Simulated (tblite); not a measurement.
# Geometry relaxation, with input and output: C7H14Ge

C7H14Ge, computed with GFN2-xTB geometry optimisation, gas phase (tblite 0.8.0).

It belongs to a series of runs on one base structure; here: H on C replaced by vinyl.

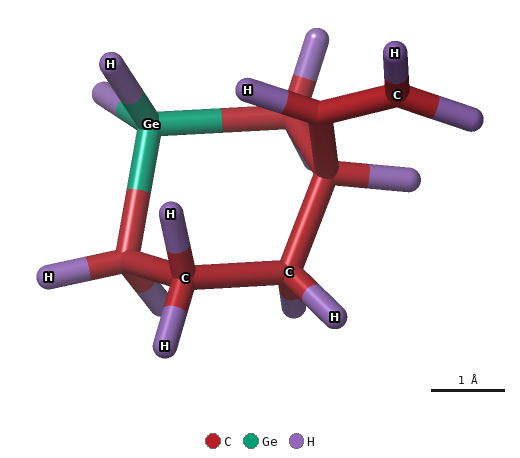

Fig. 1: The input geometry (stick view, seen at a tilt). Sticks mark near contacts.

Key numbers:

```json
{"quantity": "outcome", "value": "converged"}
{"quantity": "total energy", "value": "−653.4068 eV"}
{"quantity": "hardware", "value": "1 CPU thread, shared host"}
{"quantity": "peak memory", "value": "0.18 GiB"}
```

The input:
```
{"job": {"kind": "relax", "xc": "GFN2-xTB", "basis": "xTB"}, "charge": 0, "multiplicity": 1}
C     -2.897200     0.192700    -0.788400
C     -1.593500     0.373300    -0.692900
C     -0.828400    -0.088700     0.536000
C     -0.009600    -1.296000     0.290300
C      1.017200    -1.149500    -0.782800
C      2.182900    -0.416500    -0.144000
Ge     1.497400     1.378900     0.194300
C     -0.128400     1.049100     1.245200
H     -3.477700     0.506500    -1.648100
H     -3.494600    -0.287800     0.018700
H     -0.996400     0.839200    -1.461900
H     -1.656700    -0.405600     1.249300
H     -0.643800    -2.192300     0.107800
H      0.553100    -1.496000     1.244700
H      1.316100    -2.097500    -1.257800
H      0.591800    -0.436400    -1.523300
H      3.087700    -0.421600    -0.778500
H      2.351800    -0.895200     0.851700
H      1.130700     1.982600    -1.181500
H      2.509300     2.259200     0.972500
H     -0.734800     1.971700     1.331100
H      0.212600     0.649300     2.216800
```

The first line tells a small driver script what to run in tblite; the rest is the geometry in Å.

Run as:
```bash
OMP_NUM_THREADS=1 python <driver script> task.json out
```

What the program printed:
```
step      E/eV     max force
  0    -652.74316    3.363
  1    -652.99402    0.761
  2    -653.06301    0.674
  3    -653.14161    0.738
  4    -653.18264    0.471
  5    -653.21010    0.320
  6    -653.23174    0.345
  7    -653.25553    0.358
  8    -653.27810    0.368
  9    -653.29776    0.322
 10    -653.31540    0.286
 11    -653.33070    0.306
 12    -653.34331    0.245
 13    -653.35250    0.207
 14    -653.35840    0.145
 15    -653.36282    0.143
 16    -653.36705    0.149
 17    -653.37092    0.143
 18    -653.37415    0.130
 19    -653.37690    0.121
 20    -653.37948    0.110
 21    -653.38173    0.109
 22    -653.38345    0.089
 23    -653.38476    0.077
 24    -653.38591    0.075
 25    -653.38695    0.075
 26    -653.38790    0.067
 27    -653.38877    0.080
 28    -653.38964    0.078
 29    -653.39047    0.060
 30    -653.39122    0.056
 31    -653.39201    0.064
 32    -653.39290    0.072
 33    -653.39383    0.086
 34    -653.39461    0.068
 35    -653.39515    0.048
 36    -653.39559    0.050
 37    -653.39604    0.051
 38    -653.39647    0.058
 39    -653.39688    0.058
 40    -653.39732    0.063
 41    -653.39787    0.066
 42    -653.39850    0.053
 43    -653.39909    0.059
 44    -653.39957    0.054
 45    -653.40006    0.051
 46    -653.40068    0.065
 47    -653.40129    0.057
 48    -653.40179    0.052
 49    -653.40224    0.058
 50    -653.40281    0.062
 51    -653.40357    0.070
 52    -653.40429    0.056
 53    -653.40469    0.034
 54    -653.40490    0.032
 55    -653.40511    0.036
 56    -653.40542    0.050
 57    -653.40574    0.044
 58    -653.40597    0.027
 59    -653.40611    0.022
 60    -653.40623    0.028
 61    -653.40637    0.025
 62    -653.40649    0.022
 63    -653.40658    0.020
 64    -653.40666    0.020
 65    -653.40674    0.022
 66    -653.40681    0.017
 67    -653.40684    0.010
```

Trajectory as extended XYZ (Å, eV, eV/Å), 10 of the 68 frames kept, from step=0 to step=67:
```
22
Properties=species:S:1:pos:R:3:forces:R:3 step=0 energy=-652.74316
C    -2.8972    0.1927   -0.7884   -0.5820  -0.1690   0.2420
C    -1.5935    0.3733   -0.6929    0.0850  -0.3280   0.6490
C    -0.8284   -0.0887    0.5360   -3.2340   0.5730   0.7210
C    -0.0096   -1.2960    0.2903    0.4670  -2.0200   1.1230
C     1.0172   -1.1495   -0.7828    0.3530   0.8620  -0.9020
C     2.1829   -0.4165   -0.1440    0.6460  -0.3230   0.2580
Ge    1.4974    1.3789    0.1943    0.5730   0.9450  -0.0740
C    -0.1284    1.0491    1.2452    0.8620   0.2740  -0.1910
H    -3.4777    0.5065   -1.6481    0.1670  -0.0370   0.1160
H    -3.4946   -0.2878    0.0187    0.6490   0.4330  -0.7110
H    -0.9964    0.8392   -1.4619   -0.2300   0.1240  -0.1300
H    -1.6567   -0.4056    1.2493    0.6010   0.0710  -0.4570
H    -0.6438   -2.1923    0.1078    0.1140   0.5980   0.0280
H     0.5531   -1.4960    1.2447   -0.6070  -0.2010  -0.5110
H     1.3161   -2.0975   -1.2578   -0.1930   0.3340   0.1830
H     0.5918   -0.4364   -1.5233    0.3200  -0.9600  -0.2090
H     3.0877   -0.4216   -0.7785   -0.3050  -0.1770   0.4760
H     2.3518   -0.8952    0.8517    0.6000   0.2620  -0.8350
H     1.1307    1.9826   -1.1815    0.2860   0.0710   0.4690
H     2.5093    2.2592    0.9725   -0.2990  -0.1020  -0.3820
H    -0.7348    1.9717    1.3311    0.1060  -0.7920   0.2500
H     0.2126    0.6493    2.2168   -0.3770   0.5600  -0.1140
22
Properties=species:S:1:pos:R:3:forces:R:3 step=7 energy=-653.25553
C    -2.9249    0.2012   -0.8056   -0.0190  -0.0430   0.0750
C    -1.6217    0.3583   -0.6546   -0.2810  -0.0410  -0.0130
C    -0.9082   -0.1046    0.5821   -0.3400   0.1090   0.0250
C    -0.0329   -1.3282    0.3164    0.0550  -0.1950   0.0380
C     1.0188   -1.1175   -0.7695    0.2310  -0.0820  -0.0760
C     2.2190   -0.3928   -0.1547    0.1270  -0.2390  -0.0310
Ge    1.5399    1.4087    0.1906    0.0900   0.2600   0.0460
C    -0.1002    1.0279    1.2115   -0.0030   0.1290   0.1500
H    -3.4757    0.5176   -1.6824    0.1510  -0.0490   0.1830
H    -3.4890   -0.2729   -0.0117   -0.1180   0.0690  -0.2150
H    -1.0440    0.8407   -1.4316    0.0870   0.0210   0.0870
H    -1.6904   -0.4129    1.2992    0.1700   0.0440  -0.0610
H    -0.6726   -2.1810    0.0801   -0.0550   0.0390  -0.1520
H     0.4865   -1.5685    1.2524   -0.0870  -0.0850  -0.0730
H     1.3154   -2.0699   -1.2105    0.0870  -0.2020   0.1860
H     0.6114   -0.5371   -1.6044    0.0120  -0.0190   0.1460
H     3.1164   -0.4483   -0.7726   -0.1580   0.0840  -0.1730
H     2.4840   -0.8843    0.7877    0.0040   0.0600  -0.0840
H     1.1956    2.0436   -1.1319    0.1160   0.1290   0.0440
H     2.5022    2.3093    0.9370   -0.1010   0.0120  -0.0640
H    -0.7312    1.9030    1.3544   -0.0830   0.1110  -0.1470
H     0.1913    0.7270    2.2174    0.1160  -0.1090   0.1120
22
Properties=species:S:1:pos:R:3:forces:R:3 step=15 energy=-653.36282
C    -2.9533    0.1969   -0.8005   -0.0040   0.0080   0.0020
C    -1.6559    0.3543   -0.6081   -0.0720  -0.0250  -0.0770
C    -0.9152   -0.1061    0.6101   -0.1160  -0.0030  -0.0510
C    -0.0558   -1.3458    0.3086    0.0200  -0.0690   0.0410
C     1.0480   -1.1643   -0.7316    0.0080   0.0360  -0.0580
C     2.2394   -0.3844   -0.1789    0.0060  -0.0790   0.0000
Ge    1.5567    1.4300    0.1947   -0.0220   0.0630   0.0120
C    -0.0955    1.0400    1.2143   -0.0520  -0.0150   0.0240
H    -3.4518    0.5308   -1.6976    0.0820   0.0170   0.0420
H    -3.5933   -0.2746   -0.0684    0.0990   0.0020  -0.0090
H    -1.0532    0.8462   -1.3613    0.0110   0.0320  -0.0180
H    -1.6740   -0.4166    1.3445    0.1000   0.0060   0.0220
H    -0.7198   -2.1470   -0.0254   -0.0550   0.0230  -0.0030
H     0.4057   -1.6688    1.2446    0.0010  -0.0560   0.0620
H     1.3671   -2.1508   -1.0855    0.0240   0.0380   0.0900
H     0.6485   -0.6296   -1.5935   -0.0390  -0.0530  -0.1190
H     3.0728   -0.4119   -0.8823   -0.0570   0.0820  -0.0190
H     2.5859   -0.8650    0.7380    0.0270   0.0590   0.0260
H     1.2871    2.1558   -1.0962   -0.0570  -0.0180  -0.0690
H     2.4844    2.3697    0.9286    0.0010  -0.1090   0.0930
H    -0.7410    1.9127    1.3213    0.0390   0.0480  -0.0180
H     0.2027    0.7479    2.2238    0.0560   0.0140   0.0270
22
Properties=species:S:1:pos:R:3:forces:R:3 step=22 energy=-653.38345
C    -2.9489    0.1984   -0.8035    0.0240   0.0000   0.0050
C    -1.6530    0.3500   -0.6069    0.0040   0.0680   0.0430
C    -0.9144   -0.1057    0.6151   -0.0080  -0.0030   0.0050
C    -0.0655   -1.3534    0.3087    0.0170  -0.0270   0.0160
C     1.0493   -1.1782   -0.7227   -0.0010  -0.0210  -0.0080
C     2.2274   -0.3642   -0.1882   -0.0110  -0.0650  -0.0590
Ge    1.5457    1.4446    0.1874   -0.0540  -0.0490   0.0270
C    -0.0958    1.0473    1.2123   -0.0210  -0.0230  -0.0040
H    -3.4319    0.5507   -1.7000   -0.0150  -0.0180   0.0210
H    -3.5838   -0.2843   -0.0769    0.0180  -0.0010  -0.0170
H    -1.0536    0.8584   -1.3527    0.0450  -0.0070   0.0070
H    -1.6535   -0.4216    1.3666   -0.0170   0.0570  -0.0660
H    -0.7484   -2.1309   -0.0475    0.0120   0.0150   0.0050
H     0.3769   -1.7096    1.2441    0.0050   0.0210   0.0010
H     1.3961   -2.1724   -1.0230    0.0060   0.0130   0.0210
H     0.6494   -0.6941   -1.6180    0.0080  -0.0470   0.0190
H     3.0355   -0.3640   -0.9198    0.0210  -0.0010   0.0030
H     2.6137   -0.8317    0.7214   -0.0200   0.0550  -0.0500
H     1.2805    2.1675   -1.1067   -0.0100   0.0380   0.0060
H     2.4783    2.3232    0.9779    0.0280   0.0060   0.0110
H    -0.7315    1.9296    1.3109   -0.0180  -0.0600   0.0400
H     0.2171    0.7595    2.2207   -0.0130   0.0490  -0.0250
22
Properties=species:S:1:pos:R:3:forces:R:3 step=30 energy=-653.39122
C    -2.9345    0.2054   -0.8041    0.0250  -0.0170  -0.0320
C    -1.6391    0.3646   -0.6096    0.0080  -0.0110   0.0200
C    -0.9121   -0.1030    0.6139   -0.0010   0.0000   0.0220
C    -0.0668   -1.3559    0.3128    0.0020  -0.0040   0.0000
C     1.0494   -1.1976   -0.7224   -0.0060   0.0020   0.0080
C     2.2181   -0.3559   -0.2128   -0.0140  -0.0340  -0.0050
Ge    1.5327    1.4469    0.1833   -0.0420  -0.0130   0.0200
C    -0.1004    1.0483    1.2181   -0.0100   0.0020   0.0150
H    -3.4295    0.5528   -1.6949    0.0030   0.0160  -0.0150
H    -3.5621   -0.2921   -0.0802    0.0380   0.0260  -0.0090
H    -1.0265    0.8717   -1.3462   -0.0340   0.0070  -0.0080
H    -1.6683   -0.4064    1.3518    0.0230  -0.0270  -0.0080
H    -0.7547   -2.1268   -0.0475    0.0160  -0.0120   0.0420
H     0.3719   -1.7106    1.2514   -0.0100   0.0220  -0.0310
H     1.4103   -2.1970   -0.9896   -0.0180   0.0290   0.0180
H     0.6432   -0.7485   -1.6328    0.0120  -0.0320   0.0230
H     3.0259   -0.3497   -0.9460   -0.0300  -0.0090   0.0050
H     2.6162   -0.8019    0.7016    0.0070  -0.0050  -0.0320
H     1.2666    2.1961   -1.0944   -0.0050   0.0560   0.0020
H     2.4806    2.2896    0.9937    0.0300   0.0320  -0.0130
H    -0.7515    1.9173    1.3264    0.0190   0.0100  -0.0060
H     0.2203    0.7721    2.2266   -0.0130  -0.0380  -0.0170
22
Properties=species:S:1:pos:R:3:forces:R:3 step=37 energy=-653.39604
C    -2.9176    0.2071   -0.8173   -0.0170   0.0250   0.0030
C    -1.6256    0.3737   -0.6156    0.0220  -0.0340   0.0030
C    -0.9126   -0.1024    0.6113    0.0230   0.0040   0.0360
C    -0.0687   -1.3572    0.3200    0.0030  -0.0120   0.0090
C     1.0441   -1.2151   -0.7175   -0.0010   0.0100  -0.0030
C     2.2037   -0.3508   -0.2311    0.0080   0.0080  -0.0040
Ge    1.5204    1.4537    0.1830   -0.0100  -0.0190   0.0160
C    -0.1075    1.0461    1.2271    0.0410   0.0120  -0.0010
H    -3.4177    0.5607   -1.7014   -0.0080   0.0120  -0.0490
H    -3.5355   -0.2900   -0.0873   -0.0400  -0.0220  -0.0100
H    -1.0131    0.8889   -1.3454    0.0110   0.0010  -0.0110
H    -1.6723   -0.4131    1.3416   -0.0190   0.0110  -0.0020
H    -0.7563   -2.1334   -0.0269   -0.0080  -0.0180   0.0260
H     0.3736   -1.7010    1.2601   -0.0040   0.0190   0.0040
H     1.4148   -2.2183   -0.9523    0.0030   0.0030  -0.0030
H     0.6381   -0.7999   -1.6421   -0.0240   0.0040  -0.0020
H     2.9991   -0.3424   -0.9761    0.0010   0.0180  -0.0190
H     2.6234   -0.7885    0.6775    0.0030   0.0080  -0.0020
H     1.2527    2.2505   -1.0689   -0.0130  -0.0100   0.0110
H     2.4914    2.2779    0.9887    0.0090   0.0070   0.0060
H    -0.7584    1.9152    1.3404    0.0220  -0.0200   0.0060
H     0.2139    0.7576    2.2317   -0.0030  -0.0060  -0.0140
22
Properties=species:S:1:pos:R:3:forces:R:3 step=45 energy=-653.40006
C    -2.9075    0.2163   -0.8372   -0.0030  -0.0310  -0.0210
C    -1.6157    0.3708   -0.6223    0.0140   0.0220   0.0140
C    -0.9134   -0.1039    0.6115    0.0030   0.0120   0.0440
C    -0.0679   -1.3607    0.3381    0.0070  -0.0040   0.0230
C     1.0340   -1.2267   -0.7131   -0.0010   0.0080   0.0050
C     2.1918   -0.3424   -0.2557    0.0000   0.0150   0.0020
Ge    1.5183    1.4569    0.1895   -0.0390  -0.0050   0.0050
C    -0.1013    1.0354    1.2372    0.0080   0.0270   0.0050
H    -3.3943    0.5734   -1.7277    0.0080   0.0220  -0.0450
H    -3.5399   -0.2893   -0.1259   -0.0230  -0.0040   0.0270
H    -0.9980    0.8894   -1.3444    0.0330   0.0100  -0.0250
H    -1.6839   -0.4033    1.3340   -0.0150  -0.0200   0.0260
H    -0.7541   -2.1517    0.0225    0.0160  -0.0030  -0.0220
H     0.3855   -1.6773    1.2817    0.0190   0.0060   0.0190
H     1.4179   -2.2286   -0.9298   -0.0110  -0.0110  -0.0090
H     0.6103   -0.8388   -1.6414   -0.0030   0.0220   0.0000
H     2.9714   -0.3198   -1.0173   -0.0070  -0.0250  -0.0100
H     2.6344   -0.7715    0.6464    0.0240  -0.0130  -0.0240
H     1.2225    2.2830   -1.0350    0.0030  -0.0070  -0.0220
H     2.5062    2.2688    0.9897   -0.0110  -0.0170   0.0070
H    -0.7451    1.9073    1.3603   -0.0160  -0.0050   0.0220
H     0.2183    0.7323    2.2381   -0.0040   0.0030  -0.0210
22
Properties=species:S:1:pos:R:3:forces:R:3 step=52 energy=-653.40429
C    -2.8911    0.2195   -0.8687    0.0140  -0.0050   0.0000
C    -1.6032    0.3685   -0.6216   -0.0110   0.0190  -0.0080
C    -0.9200   -0.1037    0.6262   -0.0070  -0.0210  -0.0500
C    -0.0627   -1.3584    0.3668   -0.0090   0.0210  -0.0130
C     1.0209   -1.2316   -0.7049   -0.0040   0.0030   0.0140
C     2.1826   -0.3361   -0.2835   -0.0060   0.0290   0.0020
Ge    1.5016    1.4565    0.1905    0.0390   0.0030  -0.0230
C    -0.1054    1.0334    1.2530   -0.0370  -0.0420   0.0070
H    -3.3501    0.5856   -1.7731    0.0300  -0.0250   0.0260
H    -3.5483   -0.2792   -0.1728    0.0160   0.0170  -0.0110
H    -0.9714    0.8825   -1.3380    0.0120  -0.0140   0.0370
H    -1.6989   -0.4018    1.3422    0.0140  -0.0010  -0.0080
H    -0.7359   -2.1668    0.0682   -0.0210   0.0130   0.0300
H     0.4084   -1.6471    1.3111    0.0000  -0.0120  -0.0010
H     1.4061   -2.2346   -0.9154   -0.0170  -0.0030  -0.0170
H     0.5770   -0.8563   -1.6291    0.0040   0.0000   0.0000
H     2.9353   -0.3084   -1.0721   -0.0170   0.0180  -0.0070
H     2.6649   -0.7636    0.5988   -0.0050  -0.0030  -0.0020
H     1.1954    2.3025   -1.0200    0.0190  -0.0160   0.0030
H     2.5051    2.2447    0.9963   -0.0230   0.0040  -0.0080
H    -0.7482    1.9013    1.4030   -0.0110   0.0090  -0.0160
H     0.2276    0.7125    2.2421    0.0190   0.0070   0.0440
22
Properties=species:S:1:pos:R:3:forces:R:3 step=60 energy=-653.40623
C    -2.8751    0.2208   -0.8831    0.0100   0.0020   0.0000
C    -1.5911    0.3693   -0.6187    0.0010   0.0010  -0.0020
C    -0.9218   -0.1058    0.6342   -0.0030  -0.0110  -0.0140
C    -0.0630   -1.3583    0.3793   -0.0020   0.0010  -0.0010
C     1.0105   -1.2345   -0.7026   -0.0050  -0.0050   0.0030
C     2.1733   -0.3315   -0.2984   -0.0090   0.0100   0.0000
Ge    1.4923    1.4557    0.1924    0.0270   0.0020  -0.0070
C    -0.1086    1.0284    1.2649   -0.0200  -0.0060  -0.0020
H    -3.3187    0.5826   -1.7960    0.0090  -0.0070   0.0130
H    -3.5436   -0.2712   -0.1936    0.0150   0.0010  -0.0120
H    -0.9459    0.8805   -1.3244   -0.0050  -0.0060   0.0070
H    -1.7055   -0.4069    1.3427    0.0000   0.0170   0.0110
H    -0.7397   -2.1706    0.1003    0.0070  -0.0050  -0.0130
H     0.4174   -1.6361    1.3220    0.0100  -0.0120   0.0010
H     1.3942   -2.2379   -0.9126    0.0060  -0.0080  -0.0090
H     0.5609   -0.8648   -1.6259   -0.0190  -0.0030   0.0020
H     2.9076   -0.2915   -1.1038   -0.0070   0.0020   0.0030
H     2.6782   -0.7583    0.5713   -0.0060  -0.0110  -0.0040
H     1.1940    2.3064   -1.0160   -0.0030  -0.0040   0.0040
H     2.4961    2.2390    0.9991    0.0030   0.0140   0.0040
H    -0.7536    1.8944    1.4148   -0.0050   0.0220   0.0030
H     0.2316    0.7096    2.2532   -0.0060   0.0050   0.0110
22
Properties=species:S:1:pos:R:3:forces:R:3 step=67 energy=-653.40684
C    -2.8659    0.2204   -0.8887    0.0040  -0.0040  -0.0020
C    -1.5836    0.3686   -0.6177    0.0020  -0.0020   0.0020
C    -0.9211   -0.1070    0.6382    0.0030   0.0060   0.0040
C    -0.0629   -1.3608    0.3846   -0.0020   0.0040   0.0040
C     1.0045   -1.2362   -0.7029   -0.0080   0.0000  -0.0020
C     2.1669   -0.3298   -0.3042   -0.0030  -0.0080  -0.0040
Ge    1.4917    1.4567    0.1967    0.0010  -0.0010   0.0000
C    -0.1106    1.0291    1.2694    0.0060   0.0040   0.0030
H    -3.3042    0.5809   -1.8041   -0.0010   0.0000   0.0030
H    -3.5367   -0.2715   -0.2021    0.0010  -0.0050  -0.0070
H    -0.9343    0.8799   -1.3191   -0.0030  -0.0010  -0.0010
H    -1.7076   -0.4028    1.3460    0.0030  -0.0050  -0.0020
H    -0.7388   -2.1749    0.1083   -0.0010   0.0050  -0.0020
H     0.4234   -1.6378    1.3247   -0.0020  -0.0020   0.0050
H     1.3907   -2.2385   -0.9157    0.0020   0.0040   0.0040
H     0.5455   -0.8707   -1.6232   -0.0010   0.0090  -0.0040
H     2.8943   -0.2843   -1.1152    0.0040  -0.0030  -0.0010
H     2.6787   -0.7619    0.5587    0.0010  -0.0010   0.0000
H     1.1924    2.3062   -1.0125   -0.0050   0.0020   0.0060
H     2.4952    2.2444    1.0013    0.0000  -0.0050  -0.0020
H    -0.7554    1.8965    1.4174   -0.0020  -0.0020  -0.0080
H     0.2272    0.7127    2.2594   -0.0010   0.0030   0.0040
```

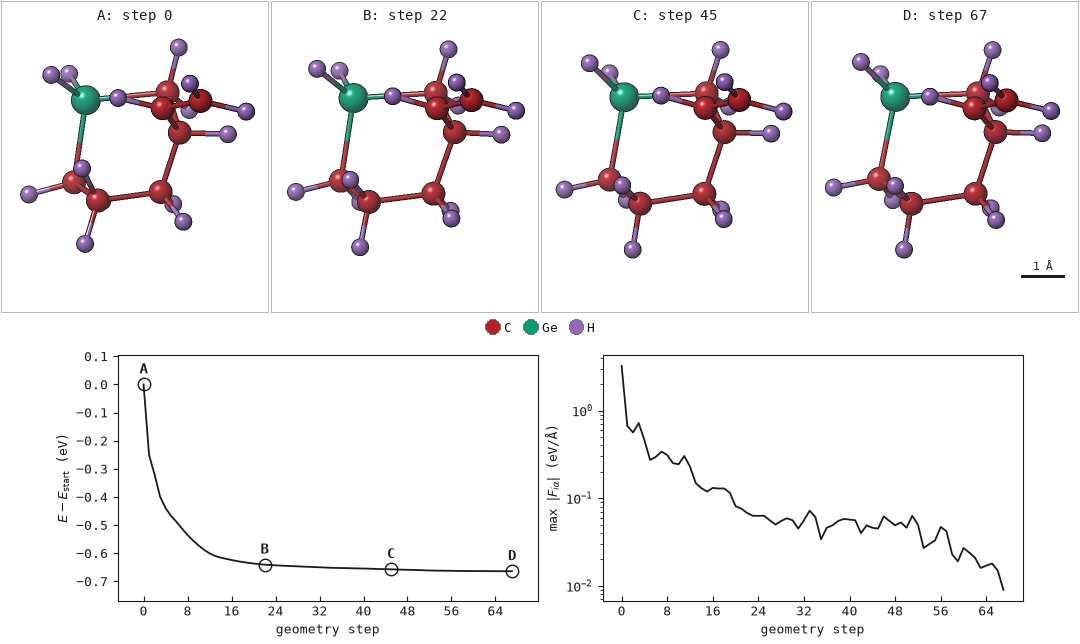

Fig. 2: Frames of the relaxation (ball-and-stick view, seen at a tilt) above the curves, on which the letters mark them (steps are counted from 0).

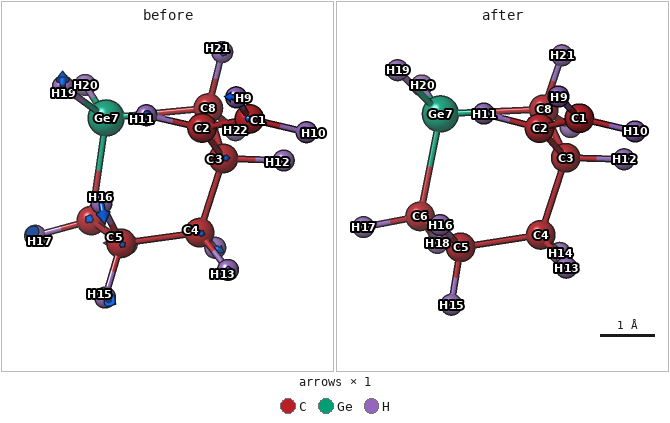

Fig. 3: Before (left) and after (right) the relaxation, at one scale (ball-and-stick view, seen at a tilt). The blue arrows give the displacements, at true length. After 67 geometry steps the energy has fallen by 0.664 eV. Largest force component: 3.2 eV/Å at the start, 0.009 eV/Å at the end. H18 moves most after the best rigid fit: 0.46 Å. Largest moves by element: H 0.46 Å, C 0.18 Å, Ge 0.08 Å. Among the contacts that change: C3–C4 1.479 → 1.540 Å, C3–H12 1.138 → 1.099 Å, Ge7–H19 1.547 → 1.508 Å, C4–C5 1.492 → 1.529 Å. Among the angles that change: C4–C5–C6 105.9° → 113.2°, H19–Ge7–H20 112.3° → 105.4°, H21–C8–H22 113.7° → 106.9°. (Atoms are counted from 1 in the order of the input.)

Cost: the GFN2-xTB geometry optimisation behind this (22 atoms in its input) needed 0.48 s on one thread of Arm Neoverse V2. The machine was shared, so the time is rough.
